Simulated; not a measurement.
**Single-point calculation of Ir**

Ir (slab, 3 atoms in the cell), computed with DFT, PBE, plane waves, PAW, no spin polarisation.

Some settings of this run were made unusual or wrong on purpose. Figures and captions count atoms from 1; the log counts them from 0 in places.

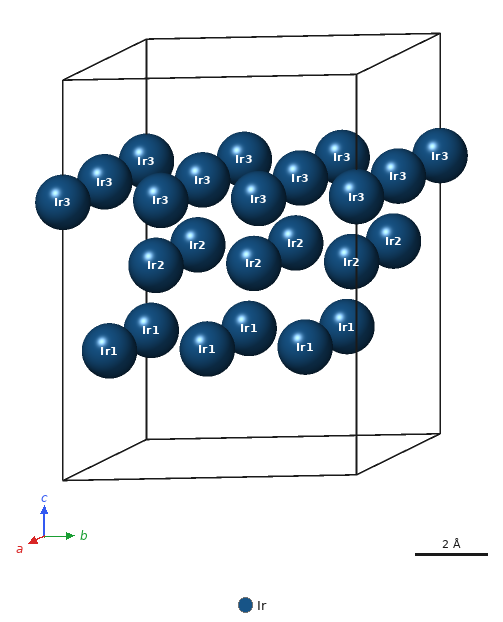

*The structure as given in the input (spheres-only view of the 2 × 3 repeat of the cell, with the vacuum cut short, seen slightly off an axis; atoms are numbered from 1 in the order of the input).*

**Input file**
```yaml
crystal:
  lattice:
    - [2.736967341, 0.0, 0.0]
    - [-1.3684836705, 2.3702832466, 0.0]
    - [0.0, 0.0, 19.469448952]
  atoms:
    - { symbol: Ir, position: [0.6666666667, 0.3333333333, 0.385218915] }
    - { symbol: Ir, position: [0.3333333333, 0.6666666667, 0.5] }
    - { symbol: Ir, position: [0.0, 0.0, 0.614781085] }
basis:
  ecutwfc: 420
kpoints:
  mp_grid: { grid: [15, 14, 2] }
hamiltonian:
  xc: pbe
scf:
  occupations: { method: gaussian, width: 0.1 }
  max_iter: 80
output:
  forces: true
  eigenvalues: true
  stress: true
efield:
  axis: 3
  dipole_correction: true
  ramp_width: 0.04
```

Hardware: 2 threads of Arm Neoverse V1, 24 GiB of memory available, shared host.

Launch command:
```bash
dft run input.yaml --threads 2 --pin off --max-ram 5632MiB --backend cpu --events-out ev --progress --plain --runs-dir out
```

**Output**
```
Warning: crystal.symmetry: narrowed to the stabiliser of the k-point mesh — unitary ops 6 → 1; excluded 5 operations that carry a point of the 15×14×2 mesh (shift [0, 0, 0]) off the mesh (the run samples exactly the mesh kpoints.mp_grid names, as under crystal.symmetry.detect: false, and its converged state has the mesh's symmetry, not the crystal's; ε∞, the Born charges and the force constants of a linear response (`dielectric:` by the response, `phonons.method: dfpt`) are averaged over those of the crystal's operations that the state keeps within a tolerance, where `mesh_tensors`, `unaveraged_element` or `gamma_mean_max_change_ev_ang2` stands beside them; a row that `dielectric.field_direction` solves alone is averaged likewise, with nothing beside; a Γ-centred mesh of equal divisions is mapped onto itself by every operation and keeps the whole group, as does a half-shifted one under kpoints.further_shifts: images)
Engine: dft, aarch64-unknown-linux-gnu
Pseudopotentials: kind: paw
Pseudopotential: Ir, paw, valence charge 17, recommended cutoff 420 eV (normal), Ir.paw
Functional definition: PBE
  parameter kappa = 0.804
  parameter beta = 0.06672455060314922
  exchange = pbe_x(kappa = kappa, mu = beta*pi^2/3)
  correlation = pbe_c(beta = beta)
Crystal: 3 atoms, lattice volume = 126.306 Å³
Basis set: ecut = 420 eV, 2495 PW (Γ), exchange–correlation on 40×40×270 points (8 copies of the dense FFT grid, shifted against one another)
Bands: 31, of which v1, the nominal top of the filled ones, is band 26 counted from 1 (25 counted from 0)
Symmetry: 1 space group operations
k-points: 212 of 420 (time reversal used)
Non-local potential: Ir, projectors of the file, l = 0: 3, l = 1: 2, l = 2: 2, l = 3: 1
PAW form: soft (Blöchl's): semilocal exchange-correlation on the pseudo side does not see the compensation charge
PAW one-centre angular grid: Ir, 590 points (default); XC on 64 Gauss nodes
Initial density: superposition of atomic densities (neutral atoms: chi_scale 0, normalization atom), corrected by the library's trained network
Initial wavefunctions: pseudopotential atomic-orbital guess
Functional: x = pbe(κ = 0.804, μ = 0.2195149727645171), c = pbe(β = 0.06672455060314922)
SCF iter   1: F=—  HF=-35804.012706 eV  |F-HF|=—  |Δ(HF+E_count)|=         —  Δρ=4.86e-3  dr2=1.61e-2  ethr=1.77e-3  p=0.000 e·Å  D=1.98e-13 V/Å  ΔV_dip=-0.00 eV  dr2_dipole=9.62e-8  V_vac-E_F(+/−)=5.22/5.22 eV  ⟨swp⟩=8.0  Hψ=31705  notcnv=0
efield: sawtooth ramp at fractional position 0.9800 (placed from the atoms, in the widest stretch of the axis that holds none; the zero of the levels goes with the place), width 0.0400; the density the first Hamiltonian is built on has a dipole p = 0.000 e·Å; the dipole correction subtracts the counter field D = 1.98e-13 V/Å, which shifts the + side's vacuum level by -0.00 eV against the − side's; the planar-averaged density in the ramp window peaks in size at 4.5e-5 e/Å³
preconditioner: auto → LDOS  [metal: Δε(μ)=0.019 eV  Ē_g=6.050 eV  σ=0.100 eV  W_gap=0.10  n_scr=14 (ndim 8)  ℏωp=17.2 eV  f_vac=0.579  D(μ)=3.91/eV (n_scr^D=14)  β→1.0]
SCF iter   2: F=—  HF=-35804.018737 eV  |F-HF|=—  |Δ(HF+E_count)|=   6.03e-3  Δρ=2.67e-3  dr2=8.86e-3  ethr=3.16e-5  p=0.000 e·Å  D=1.17e-5 V/Å  ΔV_dip=-0.00 eV  dr2_dipole=2.80e-7  V_vac-E_F(+/−)=5.36/5.36 eV  ⟨swp⟩=3.4  Hψ=17976  notcnv=0  defer=76
SCF iter   3: F=—  HF=-35804.016559 eV  |F-HF|=—  |Δ(HF+E_count)|=   2.18e-3  Δρ=6.32e-4  dr2=5.49e-4  ethr=1.74e-5  p=-0.000 e·Å  D=-1.25e-6 V/Å  ΔV_dip=0.00 eV  dr2_dipole=4.00e-11  V_vac-E_F(+/−)=5.38/5.38 eV  ⟨swp⟩=2.1  Hψ=9524  notcnv=0  defer=76
SCF iter   4: F=—  HF=-35804.016550 eV  |F-HF|=—  |Δ(HF+E_count)|=   9.14e-6  Δρ=1.73e-4  dr2=9.52e-5  ethr=1.08e-6  p=0.000 e·Å  D=6.65e-6 V/Å  ΔV_dip=-0.00 eV  dr2_dipole=2.30e-9  V_vac-E_F(+/−)=5.39/5.39 eV  ⟨swp⟩=3.2  Hψ=12593  notcnv=0  defer=76
SCF iter   5: F=—  HF=-35804.016547 eV  |F-HF|=—  |Δ(HF+E_count)|=   3.28e-6  Δρ=3.70e-5  dr2=3.98e-6  ethr=1.87e-7  p=0.000 e·Å  D=1.03e-6 V/Å  ΔV_dip=-0.00 eV  dr2_dipole=3.40e-11  V_vac-E_F(+/−)=5.40/5.40 eV  ⟨swp⟩=2.6  Hψ=9242  notcnv=0  defer=75
SCF iter   6: F=—  HF=-35804.016550 eV  |F-HF|=—  |Δ(HF+E_count)|=   2.53e-6  Δρ=9.52e-6  dr2=1.14e-7  ethr=7.80e-9  p=0.000 e·Å  D=2.40e-6 V/Å  ΔV_dip=-0.00 eV  dr2_dipole=6.50e-11  V_vac-E_F(+/−)=5.40/5.40 eV  ⟨swp⟩=2.1  Hψ=9486  notcnv=0  defer=72
SCF iter   7: F=-35804.016550 eV  HF=-35804.016550 eV  |F-HF|=5.28e-9  |Δ(HF+E_count)|=   1.42e-7  Δρ=3.02e-6  dr2=2.32e-8  ethr=1.96e-10  p=-0.000 e·Å  D=-1.26e-6 V/Å  ΔV_dip=0.00 eV  dr2_dipole=1.59e-11  V_vac-E_F(+/−)=5.40/5.40 eV  ⟨swp⟩=10.9  Hψ=31330  notcnv=0
SCF 1 converged in 7 iterations: F = -35804.016550 eV  dr2 = 2.32e-8
  greatest PAW one-centre occupation: 1.000 electrons in one spin orbital (limit 2), on the Ir atom at site 1 (counted from 0), in its partial waves of l = 0
```

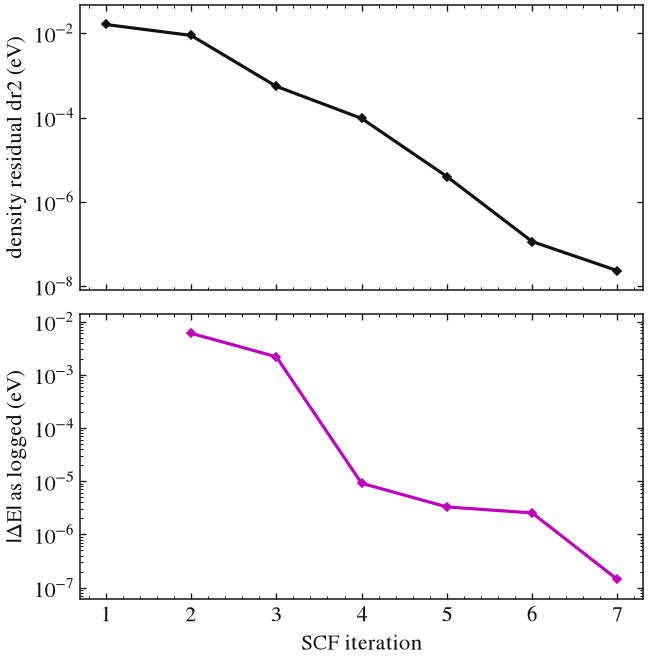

*Convergence of the self-consistent field: density residual dr2 and size of the energy change against the SCF iteration.*

The residual falls at every step.

```
SCF converged after 7 iterations
Free energy (F): -35804.016550 eV
Harris-Foulkes:  -35804.016550 eV  (|F-HF|=5.28e-9)
Internal energy: -35803.996364 eV  (E = F + TS)
E sigma→0 (E₀):  -35804.006457 eV
Entropy (-TS):   -0.020186 eV (-6.729 meV/atom)
Fermi energy:    5.063203 eV
Dipole field:    D = -0.000008 V/Å  (p = -0.000006 e·Å, saw-weighted, corrected)
Work function:   Φ+ = 5.3974 eV   Φ− = 5.3973 eV
Levels:          The Fermi level and band energies are counted from a zero that moves with the ramp; work functions are not
--- Per-component energies (eV) ---
  E_band       = -1278.800114
  E_kinetic    = 1860.283111
  E_local      = -55849.033132  (includes V_loc(G=0)·N_el)
  E_nonlocal   = 219.008678
  E_hartree    = 27040.087044
  E_xc         = -799.225321
  E_vxc        = -893.844635  (∫ρ·V_xc dr)
  E_paw        = -27669.963942  (= ΣΔE_a)
  E_vpaw       = -695.393020  (= ΣTr[D̂ρ^β])
  E_aug_tail   = 0.000167  (compensation charges beyond the density's cutoff)
  E_efield     = 0.000000  (sawtooth field / dipole correction)
  E_vefield    = 0.000000  (∫n·V_field dr)
  E_ewald      = 19394.847031
  E_smearing   = -0.020186  (= −TS)
  E_closure    = 0.000000  (closes the sum)
  Σ components = -35804.016550   (vs F -35804.016550, Δ=0.00e0)
--- Forces (eV/Å), atoms counted from 1 ---
  atom   1  Ir    -0.00067660     0.00550718     0.66908058
  atom   2  Ir    -0.00000018    -0.00000084     0.00004016
  atom   3  Ir     0.00067689    -0.00550614    -0.66914091
  max |Σ_I F_I| component: 2.02e-5 eV/Å
--- Stress (GPa, compression-positive) ---
       -5.517029       0.054862       0.003832
        0.054862      -5.437094      -0.031221
        0.003832      -0.031221      -3.793459
  P = ⅓ Tr σ = -4.9159 GPa (-49.159 kbar)
--- Band table (eV; the first three rows and the last of 212) ---
  k-point 0: bands = ["-87.7709", "-87.2447", "-87.2439", "-44.7733", "-44.3507", "-44.3383", "-44.0522", "-43.9580", "-43.8574", "-43.8546", "-43.8539", "-43.8511", "-4.7960", "-2.8435", "-2.4269", "1.3424", "1.5047", "1.5097", "1.6411", "1.9819", "1.9833", "2.2889", "2.2906", "3.9625", "4.0401", "4.0441", "4.7921", "4.7943", "5.3665", "5.7097", "5.7115"]
  k-point 1: bands = ["-87.7709", "-87.2447", "-87.2439", "-44.7733", "-44.3507", "-44.3383", "-44.0521", "-43.9580", "-43.8574", "-43.8546", "-43.8539", "-43.8511", "-4.7960", "-2.8435", "-2.4269", "1.3424", "1.5047", "1.5097", "1.6411", "1.9819", "1.9833", "2.2889", "2.2906", "3.9625", "4.0401", "4.0441", "4.7921", "4.7943", "5.3665", "5.7097", "5.7116"]
  k-point 2: bands = ["-87.7690", "-87.2428", "-87.2420", "-44.7672", "-44.3719", "-44.3552", "-44.0453", "-43.9594", "-43.8827", "-43.8820", "-43.8608", "-43.8578", "-4.6027", "-2.6469", "-2.2354", "1.2246", "1.3450", "1.5243", "1.6599", "2.0512", "2.0942", "2.2104", "2.4466", "3.5306", "3.9598", "3.9961", "4.5047", "4.8018", "5.2857", "5.7191", "6.7587"]
  k-point 211: bands = ["-87.7325", "-87.2071", "-87.2070", "-44.8867", "-44.6820", "-44.4897", "-44.3682", "-44.3097", "-43.9992", "-43.9939", "-43.9756", "-43.9487", "-1.8982", "-1.5757", "-1.0976", "-0.6948", "0.6103", "1.2975", "1.7945", "2.4316", "3.4894", "3.8616", "4.5192", "5.1611", "5.3622", "5.5744", "6.1060", "6.9357", "7.5211", "9.2865", "12.0509"]
```

**What the run reported**

- outcome: converged
- electrons treated: 51
- free energy: −35804.0165 eV
- Fermi energy: 5.063 eV
- gap on the k-point mesh: none (metallic)
- largest force (length of the vector): 0.669 eV/Å
- wall time: 37 s (CPU time 72 s)
- peak memory: 0.76 GiB

**What went wrong**

The input was spoiled on purpose: a mesh that breaks the symmetry (`kpoints.mp_grid.grid`). The mesh lacks the symmetry of the lattice, so spurious forces and shear stress can appear. The run converged all the same; its numbers are those of the faulty input and shouldn't be used. Warnings of the run: the k-point mesh lowers the symmetry that the run can use.
